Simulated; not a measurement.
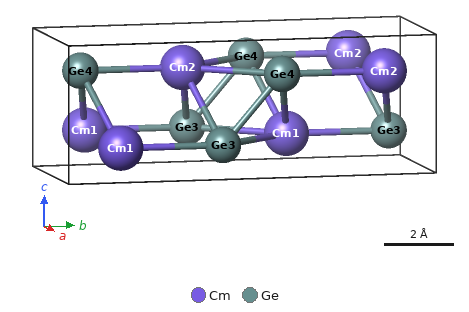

Fig. 1: The structure as given in the input (ball-and-stick view of the cell 2 times as large as that of the calculation, set on its symmetry axes, seen slightly off an axis; atoms are numbered from 1 in the order of the input). Near neighbours in the crystal (not all of them lie inside the picture): Cm has 7 Ge at 3.05 to 3.28 Å; Ge has 7 Cm at 3.05 to 3.28 Å and 2 Ge at 2.70 Å.

# Geometry relaxation of CmGe (part 1 of 2)

System: CmGe (Cmcm, 4 atoms in the cell).
Method: DFT PBE+U, scalar-relativistic, plane waves, PAW, Ueff = 4 eV on Cm f, spin-polarised.

The structure was built on a prototype by a generator; it need not be a known phase. It belongs to a series of runs on one base structure; here: volume 24.446 Å³/atom. Figures and captions count atoms from 1; the log counts them from 0 in places.

### Input
```yaml
crystal:
  lattice:
    - [2.1747592556, -5.5231316147, 0.0]
    - [2.1747592556, 5.5231316147, 0.0]
    - [0.0, 0.0, 4.0705100913]
  atoms:
    - { symbol: Cm, position: [0.8586992591, 0.1413007409, 0.25], spin: 7.71 }
    - { symbol: Cm, position: [0.1413007409, 0.8586992591, 0.75], spin: 7.71 }
    - { symbol: Ge, position: [0.5803935598, 0.4196064402, 0.25] }
    - { symbol: Ge, position: [0.4196064402, 0.5803935598, 0.75] }
basis:
  ecutwfc: 420
  ecutrho_ratio: 4
kpoints:
  mp_grid: { grid: [8, 8, 8] }
hamiltonian:
  xc: pbe
  hubbard:
    sites:
      - { species: Cm, l: f, u_eff: 4.0, starting_ns: start.occupation_matrices }
    ns_hold: { iters: 6 }
scf:
  occupations: { method: gaussian, width: 0.05 }
  lower_state_search: "off"
output:
  forces: true
  stress: true
  eigenvalues: true
  populations: true
magnetization:
  spin_polarized: true
relax:
  f_tol: 0.01
  max_steps: 40
  cell: { stress_tol: 0.1, fix: [volume] }
```

### Output
```
Cm: projections on atomic orbitals take those of the free atom [Xe 4f14 5d10] 5f7 6s2 6p6 6d1 7s2, of charge +0.00 (hamiltonian.pseudopotentials.projection_atoms); the dataset's partial waves leave at most 1.5e-4 of an orbital's norm unspanned inside its sphere
Ge: projections on atomic orbitals take those of the free atom [Ar] 3d10 4s2 4p2, of charge +0.00 (hamiltonian.pseudopotentials.projection_atoms); the dataset's partial waves leave at most 1.2e-6 of an orbital's norm unspanned inside its sphere
hamiltonian.hubbard.sites[].starting_ns: atoms 0, 1 take their starting occupation matrices from start.occupation_matrices, whose run converged (SHA-256 )
Engine: dft, aarch64-unknown-linux-gnu
Pseudopotentials: kind: paw
Pseudopotential: Cm, paw, valence charge 18, recommended cutoff 420 eV (normal), Cm.paw
Pseudopotential: Ge, paw, valence charge 14, recommended cutoff 420 eV (normal), Ge.paw
Functional definition: PBE
  parameter kappa = 0.804
  parameter beta = 0.06672455060314922
  exchange = pbe_x(kappa = kappa, mu = beta*pi^2/3)
  correlation = pbe_c(beta = beta)
Crystal: 4 atoms, lattice volume = 97.786 Å³
Basis set: ecut = 420 eV, 1893 PW (Γ), exchange–correlation on 80×80×60 points (8 copies of the dense FFT grid, shifted against one another)
Bands: 48, of which v1, the nominal top of the filled ones, is band 32 counted from 1 (31 counted from 0)
Symmetry: 8 space group operations
Space group: Cmcm (ITA 63), of the structure as read, at distance tolerance 4.6e-5 Å
Magnetic group: BNS 63.457 (UNI 555), of the structure as read, at distance tolerance 4.6e-5 Å
k-points: 105 of 512
Non-local potential: Cm, projectors of the file, l = 0: 3, l = 1: 2, l = 2: 2, l = 3: 3
Non-local potential: Ge, projectors of the file, l = 0: 2, l = 1: 2, l = 2: 3, l = 3: 1
PAW form: soft (Blöchl's): semilocal exchange-correlation on the pseudo side does not see the compensation charge
PAW one-centre angular grid: Cm, 590 points (default); XC on 64 Gauss nodes
PAW one-centre angular grid: Ge, 590 points (default); XC on 64 Gauss nodes
Initial density: superposition of atomic densities (chi_scale 0.1, normalization cell)
Starting moments: Σ|m| = 15.42 μB on 2 of 4 sites
Initial wavefunctions: pseudopotential atomic-orbital guess
Functional: x = pbe(κ = 0.804, μ = 0.2195149727645171), c = pbe(β = 0.06672455060314922)
iter 1 solved again at ethr=2.67e-3 eV; its pass at ethr=3.10e-3 eV (dr2=1.71e0 eV) is discarded
SCF iter   1: F=—  HF=-40978.534933 eV  |F-HF|=—  |Δ(HF+E_count)|=         —  Δρ=1.28e-1 (↑1.01e-1 ↓1.28e-1)  dr2=1.70e0  dr2_m=1.16e1  M=15.378 μB ∫|m|=15.568 μB  β_m=1.00  ethr=2.67e-3  ⟨swp⟩=1.1  Hψ=46273  notcnv=0
preconditioner: auto → Kerker (q_TF=auto, 2.542 Å⁻¹)  [metal: Δε(μ)=0.009 eV  Ē_g=17.363 eV  σ=0.050 eV  W_gap=0.10  n_scr=26 (ndim 8)  ℏωp=29.1 eV  f_vac=0.000  D(μ)=1.65/eV (n_scr^D=8)]
spin=Collinear: Kerker preconditioning applied to the charge; magnetization (m = ρ↑ − ρ↓) channel mixes plain (no charge-response kernel on spin).
SCF iter   2: F=—  HF=-40973.866818 eV  |F-HF|=—  |Δ(HF+E_count)|=    4.67e0  Δρ=2.10e-2 (↑1.03e-2 ↓2.10e-2)  dr2=9.02e-1  dr2_m=1.10e-1  M=15.108 μB ∫|m|=15.348 μB  β_m=0.30  ethr=2.66e-3  ⟨swp⟩=2.1  Hψ=20203  notcnv=0
SCF iter   3: F=—  HF=-40977.634011 eV  |F-HF|=—  |Δ(HF+E_count)|=    3.77e0  Δρ=1.49e-2 (↑1.49e-2 ↓9.05e-3)  dr2=1.02e-1  dr2_m=1.16e-1  M=15.089 μB ∫|m|=15.336 μB  β_m=1.00  ethr=1.41e-3  ⟨swp⟩=2.1  Hψ=18649  notcnv=0  defer=290
SCF iter   4: F=—  HF=-40978.713353 eV  |F-HF|=—  |Δ(HF+E_count)|=    1.08e0  Δρ=1.79e-3 (↑1.79e-3 ↓1.30e-3)  dr2=9.38e-3  dr2_m=3.54e-4  M=15.000 μB ∫|m|=15.247 μB  β_m=0.30  ethr=1.60e-4  ⟨swp⟩=2.5  Hψ=20649  notcnv=0  defer=745
SCF iter   5: F=—  HF=-40979.791156 eV  |F-HF|=—  |Δ(HF+E_count)|=    1.08e0  Δρ=1.49e-3 (↑1.13e-3 ↓1.49e-3)  dr2=2.67e-3  dr2_m=1.92e-4  M=14.989 μB ∫|m|=15.235 μB  β_m=1.00  ethr=1.47e-5  ⟨swp⟩=2.5  Hψ=18303  notcnv=0  defer=789
SCF iter   6: F=—  HF=-40980.284315 eV  |F-HF|=—  |Δ(HF+E_count)|=   4.93e-1  Δρ=4.40e-4 (↑4.34e-4 ↓4.40e-4)  dr2=1.21e-4  dr2_m=1.28e-4  M=14.973 μB ∫|m|=15.213 μB  β_m=0.30  ethr=4.17e-6  ⟨swp⟩=2.5  Hψ=18835  notcnv=0  defer=789
SCF iter   7: F=—  HF=-40980.510695 eV  |F-HF|=—  |Δ(HF+E_count)|=   2.26e-1  Δρ=4.80e-4 (↑3.54e-4 ↓4.80e-4)  dr2=7.72e-5  dr2_m=1.40e-4  M=14.972 μB ∫|m|=15.209 μB  β_m=1.00  ethr=1.89e-7  ⟨swp⟩=3.0  Hψ=18833  notcnv=0  defer=789
Mixer restart at iter 7: flushing history
SCF iter   8: F=—  HF=-40980.624751 eV  |F-HF|=—  |Δ(HF+E_count)|=         —  Δρ=5.36e-4 (↑5.36e-4 ↓8.98e-5)  dr2=2.20e-4  dr2_m=6.43e-5  M=14.967 μB ∫|m|=15.202 μB  β_m=0.30  ethr=1.21e-7  ⟨swp⟩=3.0  Hψ=20305  notcnv=0  defer=789
SCF iter   9: F=—  HF=-40980.676305 eV  |F-HF|=—  |Δ(HF+E_count)|=   5.16e-2  Δρ=3.61e-4 (↑3.61e-4 ↓1.37e-4)  dr2=5.43e-5  dr2_m=5.08e-5  M=14.966 μB ∫|m|=15.201 μB  β_m=0.30  ethr=1.21e-7  ⟨swp⟩=3.0  Hψ=16547  notcnv=0  defer=789
SCF iter  10: F=—  HF=-40980.701971 eV  |F-HF|=—  |Δ(HF+E_count)|=   2.57e-2  Δρ=2.57e-4 (↑2.57e-4 ↓1.75e-4)  dr2=1.24e-5  dr2_m=4.04e-5  M=14.966 μB ∫|m|=15.200 μB  β_m=0.30  ethr=8.48e-8  ⟨swp⟩=3.0  Hψ=16474  notcnv=0  defer=789
Mixer restart at iter 10: flushing history
spin-set hold released at iteration 10 (site moments contracting): the magnetisation degrees of freedom join the quasi-Newton model from the next iteration; the mixer history was flushed
SCF iter  11: F=—  HF=-40980.714678 eV  |F-HF|=—  |Δ(HF+E_count)|=   1.27e-2  Δρ=2.03e-4 (↑2.03e-4 ↓1.75e-4)  dr2=4.49e-6  dr2_m=3.14e-5  M=14.965 μB ∫|m|=15.199 μB  β_m=0.64  ethr=1.94e-8  ⟨swp⟩=3.0  Hψ=18142  notcnv=0  defer=789
SCF iter  12: F=—  HF=-40980.727322 eV  |F-HF|=—  |Δ(HF+E_count)|=   1.26e-2  Δρ=1.01e-4 (↑1.01e-4 ↓5.88e-5)  dr2=3.93e-6  dr2_m=5.44e-6  M=14.964 μB ∫|m|=15.196 μB  β_m=0.74  ethr=7.02e-9  ⟨swp⟩=3.0  Hψ=24418  notcnv=0  defer=789
SCF iter  13: F=—  HF=-40980.727326 eV  |F-HF|=—  |Δ(HF+E_count)|=   3.91e-6  Δρ=2.09e-5 (↑2.09e-5 ↓1.92e-5)  dr2=4.26e-7  dr2_m=3.12e-7  M=14.964 μB ∫|m|=15.196 μB  β_m=0.86  ethr=6.14e-9  ⟨swp⟩=2.0  Hψ=14686  notcnv=0  defer=789
SCF iter  14: F=—  HF=-40980.727327 eV  |F-HF|=—  |Δ(HF+E_count)|=   8.45e-7  Δρ=8.29e-6 (↑8.29e-6 ↓5.23e-6)  dr2=1.90e-7  dr2_m=1.53e-8  M=14.963 μB ∫|m|=15.195 μB  β_m=0.79  ethr=6.66e-10  ⟨swp⟩=2.0  Hψ=16027  notcnv=0  defer=789
SCF iter  15: F=-40980.727327 eV  HF=-40980.727327 eV  |F-HF|=2.14e-9  |Δ(HF+E_count)|=   2.68e-8  Δρ=3.09e-6 (↑2.58e-6 ↓3.09e-6)  dr2=3.87e-8  dr2_m=2.77e-9  M=14.963 μB ∫|m|=15.195 μB  ethr=1.56e-10  ⟨swp⟩=8.4  Hψ=35485  notcnv=0
SCF 1 converged in 15 iterations: F = -40980.727327 eV  dr2 = 3.87e-8
  greatest PAW one-centre occupation: 0.998 electrons in one spin orbital (limit 2), on the Ge atom at site 3 (counted from 0), in its partial waves of l = 2
relax step   1: F+E_penalty+E_count = -40980.72732674 eV  Δ(F+E_penalty+E_count) = +0.000e0 eV  max|allowed force component| = 4.573e-3 eV/Å  Δτ_max = 0.0000 Å  P = -0.000 GPa  Ω = 97.786 Å³  fix = [volume]  reactions: volume -0.000 GPa  (15 SCF iters, dr2 threshold 1.00e-7 eV, accepted)
Initial density: handed on by an earlier stage of this run
Starting moments: Σ|m| = 15.42 μB on 2 of 4 sites; this step starts from the density that it was given
Initial wavefunctions: pseudopotential atomic-orbital guess (no wavefunctions were taken with the density)
iter 1 solved again at ethr=3.64e-8 eV; its pass at ethr=3.10e-3 eV (dr2=2.33e-5 eV) is discarded
SCF iter   1: F=—  HF=-40980.727327 eV  |F-HF|=—  |Δ(HF+E_count)|=         —  Δρ=3.10e-6 (↑2.65e-6 ↓3.10e-6)  dr2=3.92e-8  dr2_m=2.84e-9  M=14.963 μB ∫|m|=15.195 μB  β_m=0.30  ethr=3.64e-8  ⟨swp⟩=3.1  Hψ=62470  notcnv=0
preconditioner: auto → Kerker (q_TF=auto, 2.542 Å⁻¹)  [metal: Δε(μ)=0.005 eV  Ē_g=17.478 eV  σ=0.050 eV  W_gap=0.05  n_scr=26 (ndim 8)  ℏωp=29.1 eV  f_vac=0.000  D(μ)=1.93/eV (n_scr^D=8)]
spin=Collinear: Kerker preconditioning applied to the charge; magnetization (m = ρ↑ − ρ↓) channel mixes plain (no charge-response kernel on spin).
SCF iter   2: F=—  HF=-40980.727327 eV  |F-HF|=—  |Δ(HF+E_count)|=   1.35e-8  Δρ=2.61e-6 (↑2.03e-6 ↓2.61e-6)  dr2=2.86e-8  dr2_m=1.69e-9  M=14.963 μB ∫|m|=15.195 μB  β_m=0.65  ethr=6.13e-11  ⟨swp⟩=2.1  Hψ=14648  notcnv=0
SCF iter   3: F=—  HF=-40980.727327 eV  |F-HF|=—  |Δ(HF+E_count)|=   1.22e-8  Δρ=8.51e-7 (↑6.84e-7 ↓8.51e-7)  dr2=4.29e-9  dr2_m=7.67e-11  M=14.963 μB ∫|m|=15.195 μB  β_m=0.63  ethr=4.48e-11  ⟨swp⟩=2.0  Hψ=12940  notcnv=0
SCF iter   4: F=—  HF=-40980.727327 eV  |F-HF|=—  |Δ(HF+E_count)|=  5.09e-11  Δρ=2.78e-7 (↑2.78e-7 ↓2.63e-7)  dr2=3.73e-10  dr2_m=3.49e-11  M=14.963 μB ∫|m|=15.195 μB  β_m=0.82  ethr=6.70e-12  ⟨swp⟩=2.0  Hψ=16396  notcnv=0
SCF iter   5: F=—  HF=-40980.727327 eV  |F-HF|=—  |Δ(HF+E_count)|=  1.24e-10  Δρ=1.65e-7 (↑1.65e-7 ↓7.94e-8)  dr2=5.57e-11  dr2_m=3.36e-12  M=14.963 μB ∫|m|=15.195 μB  β_m=0.86  ethr=1.00e-12  ⟨swp⟩=2.5  Hψ=14744  notcnv=0
SCF iter   6: F=—  HF=-40980.727327 eV  |F-HF|=—  |Δ(HF+E_count)|=  1.46e-11  Δρ=4.84e-8 (↑4.84e-8 ↓3.76e-8)  dr2=3.33e-12  dr2_m=1.13e-12  M=14.963 μB ∫|m|=15.195 μB  β_m=0.83  ethr=1.00e-12  ⟨swp⟩=1.0  Hψ=10080  notcnv=0
SCF iter   7: F=-40980.727327 eV  HF=-40980.727327 eV  |F-HF|=7.28e-12  |Δ(HF+E_count)|=  1.46e-11  Δρ=1.48e-8 (↑1.09e-8 ↓1.48e-8)  dr2=7.37e-13  dr2_m=5.24e-14  M=14.963 μB ∫|m|=15.195 μB  ethr=1.00e-12  ⟨swp⟩=2.0  Hψ=23371  notcnv=0
SCF 2 converged in 7 iterations: F = -40980.727327 eV  dr2 = 7.37e-13
relax step   2: F+E_penalty+E_count = -40980.72732676 eV  Δ(F+E_penalty+E_count) = -1.958e-8 eV  max|allowed force component| = 4.483e-3 eV/Å  Δτ_max = 0.0000 Å  P = -0.000 GPa  Ω = 97.786 Å³  fix = [volume]  reactions: volume -0.000 GPa  stress off target by 1.83e-2 GPa on what of the cell is left free  SCF on the basis re-selected at this cell (its energy is not comparable with the rows above)  (7 SCF iters)
```

Timing: the PBE+U fixed-volume relaxation behind this (4 atoms in its input) needed 3 min of wall time on 2 threads (processor not recorded). The program was a development build.
